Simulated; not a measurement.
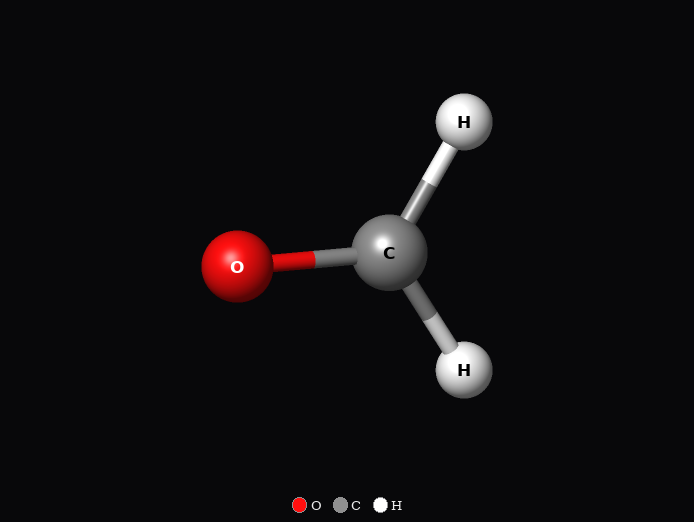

Harmonic vibrations computed with RKS PBE0-D4/def2-TZVP at a stationary point of the same level.

Q: Is this a minimum or a saddle point?

A: A minimum: no imaginary frequency, and the lowest mode lies at 1207 cm⁻¹.

Q: How many vibrational modes are there, and where do they lie?

A: 6 modes: 1207, 1267, 1532, 1853, 2901, 2961 cm⁻¹.

Timing: the PBE0-D4/def2-TZVP vibrational analysis behind this (4 atoms in its input) took 1.5 s of wall time on 4 threads (processor not recorded). The program was a development build.
